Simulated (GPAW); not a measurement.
# AlNH$_{3}$: property calculation

The run: property calculation of AlNH$_{3}$, multiplicity 2, SMILES [NH2][AlH]. Method and program: PBE/real-space grid, UKS, scalar-relativistic datasets (GPAW 26.7.0).

The geometry comes from this level: PBE0-D4/def2-TZVP.

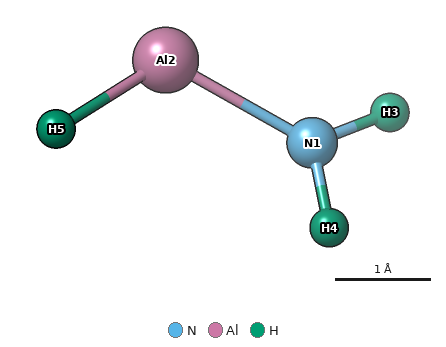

**Figure 1.** The structure as given in the input (ball-and-stick view, seen at a tilt; atoms are numbered from 1 in the order of the input). Sticks mark near contacts. Bond lengths as drawn: Al–H 1.60 Å, Al–N 1.77 Å and H–N 1.01 Å.

Results in brief:

```json
{"quantity": "outcome", "value": "converged"}
{"quantity": "energy relative to the program's reference atoms", "value": "−21.3380 eV"}
{"quantity": "largest force", "value": "0.387 eV/Å"}
{"quantity": "dipole moment", "value": "1.12 D"}
{"quantity": "hardware", "value": "1 thread of Intel Xeon @ 2.50GHz (Skylake/Cascade Lake), 16 GiB of memory available, shared host"}
{"quantity": "wall time", "value": "65 s"}
{"quantity": "peak memory", "value": "0.76 GiB"}
```

Input (calc.py):
```python
import numpy as np
from ase.io import read
from ase.units import Debye
from gpaw import GPAW

# Geometry
mol = read("run.xyz")
mol.center(vacuum=4.5)
mol.set_initial_magnetic_moments([0.5, 0.5, 0.0, 0.0, 0.0])

# Ground state
calc = GPAW(mode="fd",
            h=0.18,
            xc="PBE",
            occupations={"name": "fermi-dirac", "width": 0.0, "fixmagmom": True},
            maxiter=150,
            symmetry="off",
            txt="-")
mol.calc = calc

energy = mol.get_potential_energy()
print(f"Energy = {energy:.5f} eV")
forces = mol.get_forces()
print("Forces (eV/Ang)")
for symbol, f in zip(mol.symbols, forces):
    print(f'{symbol:2} {f[0]:9.4f} {f[1]:9.4f} {f[2]:9.4f}')
dipole = mol.get_dipole_moment() / Debye
print(f"Dipole: {np.linalg.norm(dipole):.3f} D")
print("Moments:", mol.get_magnetic_moments().round(3))
```

File run.xyz:
```
5

N     -0.116600    -0.660800     0.175100
Al     0.836600     0.833900     0.120800
H      0.148500    -1.505300     0.655500
H     -1.010300    -0.782800    -0.277400
H      0.191800     2.041400    -0.715400
```

Command:
```bash
python calc.py > calc.log
```

Output:
```
__  _  _
 | _ |_)|_||  |
 |__||  | ||/\| - 26.7.0

units:  Angstrom and eV
cores:  1
OpenMP: False

Versions:
  Python: 3.12.14
  ASE:    3.29.0
  Numpy:  2.5.5
  Scipy:  1.18.1
  Libxc:  7.0.0

        _gpaw.cpython-312-x86_64-linux-gnu.so

Input parameters:
  mode=FD(),
  h=0.18,
  maxiter=150,
  occupations=Occupations(name='fermi-dirac', width=0.0, fixmagmom=True),
  symmetry=Symmetry(point_group=False, time_reversal=False),
  xc=XC(name='PBE')

Diagonalizing LCAO Hamiltonian
Converting LCAO to fd mode
         .--------------------------.
        /|                          |
       / |                          |
      /  |                          |
     /   |                          |
    /    |                          |
   /     |                          |
  /      |                          |
 *       |                          |
 |       |                          |
 |       |          HAl             |
 |       |      H H                 |
 |       |                          |
 |       .--------------------------.
 |      /                          /
 |     /                          /
 |    /                          /
 |   /                          /
 |  /                          /
 | /                          /
 |/                          /
 *--------------------------*

Atoms  # Å, Bohr magnetons
|   | symbol |        x |        y |        z |    initial magnetic moments |
|---|--------|----------|----------|----------|-----------------------------|
| 0 |      N | 5.393700 | 5.344500 | 5.390500 | ( 0.0000,  0.0000,  0.5000) |
| 1 |     Al | 6.346900 | 6.839200 | 5.336200 | ( 0.0000,  0.0000,  0.5000) |
| 2 |      H | 5.658800 | 4.500000 | 5.870900 | ( 0.0000,  0.0000,  0.0000) |
| 3 |      H | 4.500000 | 5.222500 | 4.938000 | ( 0.0000,  0.0000,  0.0000) |
| 4 |      H | 5.702100 | 8.046700 | 4.500000 | ( 0.0000,  0.0000,  0.0000) |

Unit cell  # Å
| periodic |         x |         y |         z |   lengths |    angles |
|----------|-----------|-----------|-----------|-----------|-----------|
|       no | 10.846900 |  0.000000 |  0.000000 | 10.846900 | 90.000000 |
|       no |  0.000000 | 12.546700 |  0.000000 | 12.546700 | 90.000000 |
|       no |  0.000000 |  0.000000 | 10.370900 | 10.370900 | 90.000000 |

Number of symmetries: 1
Symmetry operations  # r_c * U_cc + t_c -> r_c
|   | kind |            matrix            |
|---|------|------------------------------|
| 0 |  E   |  1, 0, 0,  0, 1, 0,  0, 0, 1 |

BZ-sampling:
  Number of BZ points: 1
  Number of IBZ points: 1

  Monkhorst-Pack size: [1, 1, 1]
  Monkhorst-Pack shift: [0, 0, 0]

K-points  # in reciprocal-cell coordinates
|   |                                coordinates |     weight |
|---|--------------------------------------------|------------|
| 0 | (  0.00000000,   0.00000000,   0.00000000) | 1.00000000 |

Uniform wave function grid shape: (np.int64(59), np.int64(67), np.int64(55))
Spin-components: 2 (collinear spins)
Bands:           11
Projectors:      19
Spin-degeneracy: 1
Datatype:        float64

  Storage: CPU
  Wave functions: 38_265_040 bytes (38_265_040 per core)

Parallelization:
  kpt:    1
  domain: 1
  band:   1

Density:
  Valence electrons: 11.0
  Components: 2
  Grid points: [60 68 56]
  Charge: 0.0  # |e|

Potential:
  Grid points: [60 68 56]

species:
  N:
    name:    Nitrogen
    Z:       7.0
    valence: 5
    core:    2
    charge:  0.0  # [|e|]
    file:    N.PBE.gz
    compensation charges:
      type: gauss
      rc: 0.18  # [Å]
      lmax: 2
    cutoffs:
      filter: 1.11  # [Å]
      core: 0.96  # [Å]
    projectors
    | kind |    occ | energy [eV] | rcut [Å] |
    |------|--------|-------------|----------|
    |   2s |  2.000 |     -18.583 |    0.603 |
    |   2p |  3.000 |      -7.089 |    0.529 |
    |    s |        |       8.629 |    0.603 |
    |    p |        |      20.123 |    0.529 |
    |    d |        |       0.000 |    0.577 |

    Using partial waves for N as LCAO basis

  Al:
    name:    Aluminium
    Z:       13.0
    valence: 3
    core:    10
    charge:  0.0  # [|e|]
    file:    Al.PBE.gz
    compensation charges:
      type: gauss
      rc: 0.34  # [Å]
      lmax: 2
    cutoffs:
      filter: 1.91  # [Å]
      core: 2.36  # [Å]
    projectors
    | kind |    occ | energy [eV] | rcut [Å] |
    |------|--------|-------------|----------|
    |   3s |  2.000 |      -7.753 |    1.085 |
    |   3p |  1.000 |      -2.712 |    1.085 |
    |    s |        |      19.459 |    1.085 |
    |    p |        |      24.499 |    1.085 |
    |    d |        |       0.000 |    1.085 |

    Using partial waves for Al as LCAO basis

  H:
    name:    Hydrogen
    Z:       1.0
    valence: 1
    core:    0
    charge:  0.0  # [|e|]
    file:    H.PBE.gz
    compensation charges:
      type: gauss
      rc: 0.15  # [Å]
      lmax: 2
    cutoffs:
      filter: 0.85  # [Å]
      core: 0.53  # [Å]
    projectors
    | kind |    occ | energy [eV] | rcut [Å] |
    |------|--------|-------------|----------|
    |   1s |  1.000 |      -6.494 |    0.476 |
    |    s |        |      20.717 |    0.476 |
    |    p |        |       0.000 |    0.476 |

    Using partial waves for H as LCAO basis

Reference energy: -8122.615256  # eV

eigensolver:
  PPCG
  Converge bands: occupied
  niter=2

density mixing:
  MSR1-Mixer
  Pratt-step length: 0.05
  Maximum mixing coefficient: 0.75
  Old densities: 10
  SVD Regularization: 0.005
  Good broyden scale: 1.0
  Trust region scale: 1.0
  Backstep threshold: 4.0
  History deletion threshold: 6.0
  Fourier metric: weight=20.0, sigma=0.015

occupation numbers:
  Fixed magnetic moment: 1.000
  # Zero width

FastPoissonSolver using
    Stencil: 6*3+1=19 point O(h^6) finite-difference Laplacian
    FFT axes: []
    FST axes: [np.int64(2), np.int64(0), np.int64(1)]

xc functional:
  name: PBE with 2 nearest neighbor stencil
interpolation: tri-quintic # 5. degree polynomial

Initialization done in: 5.897 s

convergence criteria:
- Maximum [total energy] change in last 3 cyles: 0.0005 eV / valence electron
- Maximum integral of absolute [dens]ity change: 0.0001 electrons / valence electron
- Maximum integral of absolute [eigenst]ate change: 4e-08 eV^2 / valence electron
maximum number of iterations: 150

SCF iterations
|iter     |     time |      energy | eigst |  dens |  magmom |
|---------|----------|-------------|-------|-------|---------|
|iter:   1| 00:00:07 |  -24.585439 | +1.15 |       |  +0.9784|
|iter:   2| 00:00:11 |  -23.784975 | +0.00 | -0.37 |  +0.9795|
|iter:   3| 00:00:15 |  -21.326548 | +0.53 | -0.41 |  +0.9917|
|iter:   4| 00:00:19 |  -21.323758 | +0.10 | -0.92 |  +0.9955|
|iter:   5| 00:00:22 |  -21.334941 | -0.98 | -1.18 |  +0.9992|
|iter:   6| 00:00:26 |  -21.337232 | -1.87 | -1.81 |  +0.9997|
|iter:   7| 00:00:30 |  -21.337869c| -2.48 | -2.14 |  +1.0000|
|iter:   8| 00:00:34 |  -21.337936c| -3.19 | -2.78 |  +1.0000|
|iter:   9| 00:00:38 |  -21.337958c| -3.65 | -3.11 |  +1.0000|
|iter:  10| 00:00:42 |  -21.337961c| -4.23 | -3.50 |  +1.0000|
|iter:  11| 00:00:47 |  -21.337962c| -5.01 | -3.96 |  +1.0000|
|iter:  12| 00:00:51 |  -21.337962c| -5.55 | -4.38c|  +1.0000|
|iter:  13| 00:00:56 |  -21.337962c| -6.47 | -4.68c|  +1.0000|
|iter:  14| 00:01:00 |  -21.337962c| -7.19 | -5.23c|  +1.0000|
|iter:  15| 00:01:03 |  -21.337962c| -7.69c| -5.40c|  +1.0000|

Converged in 15 steps
SCF loop duration: 57.637 s (3.842 s/step)
Energy contributions relative to reference atoms: (reference = -8122.615256)

Energy contributions:
  Kinetic:          24.623638
  Coulomb:         -25.534394
  Zero:              0.413332
  External:          0.000000
  Xc:              -20.840538
  Entropy:           0.000000
  Spinorbit:         0.000000
  ----------------------------
  Free energy:     -21.337962
  Extrapolated:    -21.337962

dipole moment: (-0.063830, -0.218662, 0.047756)  # |e|*Ang

Total magnetic moment: (0.000000, 0.000000, 1.000000)

Local magnetic moments
|        x |        y |         z |
|----------|----------|-----------|
| 0.000000 | 0.000000 |  0.010475 |  # N    0
| 0.000000 | 0.000000 |  0.205240 |  # Al   1
| 0.000000 | 0.000000 | -0.000089 |  # H    2
| 0.000000 | 0.000000 |  0.006158 |  # H    3
| 0.000000 | 0.000000 |  0.041497 |  # H    4

Fermi levels: -2.354, -3.710
Eigenvalues  # (at kpt = [0.000, 0.000, 0.000])
| band index |      eig [eV] | occ [0-1] |      eig [eV] | occ [0-1] |
|------------|---------------|-----------|---------------|-----------|
|          0 |       -20.533 |     1.000 |       -20.506 |     1.000 |
|          1 |       -11.784 |     1.000 |       -11.744 |     1.000 |
|          2 |       -10.644 |     1.000 |       -10.423 |     1.000 |
|          3 |        -8.069 |     1.000 |        -7.727 |     1.000 |
|          4 |        -6.278 |     1.000 |        -6.256 |     1.000 |
|          5 |        -4.536 |     1.000 |        -2.885 |     0.000 |
|          6 |        -1.824 |     0.000 |        -1.186 |     0.000 |
|          7 |        -0.717 |     0.000 |        -0.516 |     0.000 |
|          8 |         0.561 |     0.000 |         0.801 |     0.000 |
|          9 |         0.656 |     0.000 |         0.966 |     0.000 |
|         10 |         0.772 |     0.000 |         1.286 |     0.000 |

Gap: 1.060 eV
Transition (v -> c):
  (s=1, k=0, n=5, [0.00, 0.00, 0.00]) -> (s=0, k=0, n=6, [0.00, 0.00, 0.00])
No difference between direct/indirect transitions
vacuum-level: 0.000  # V
Energy = -21.33796 eV

Forces  # eV/Ang
|        x |        y |        z |
|----------|----------|----------|
|  0.04596 |  0.06268 | -0.04361 |  # N    0
|  0.28494 |  0.24508 |  0.07097 |  # Al   1
|  0.08002 | -0.32274 |  0.16158 |  # H    2
| -0.34423 | -0.06522 | -0.16546 |  # H    3
| -0.06414 |  0.10024 | -0.07479 |  # H    4

Force computation time: 0.167  # s
Forces (eV/Ang)
N     0.0460    0.0627   -0.0436
Al    0.2849    0.2451    0.0710
H     0.0800   -0.3227    0.1616
H    -0.3442   -0.0652   -0.1655
H    -0.0641    0.1002   -0.0748
Dipole: 1.118 D
Moments: [ 0.01   0.205 -0.     0.006  0.041]
```
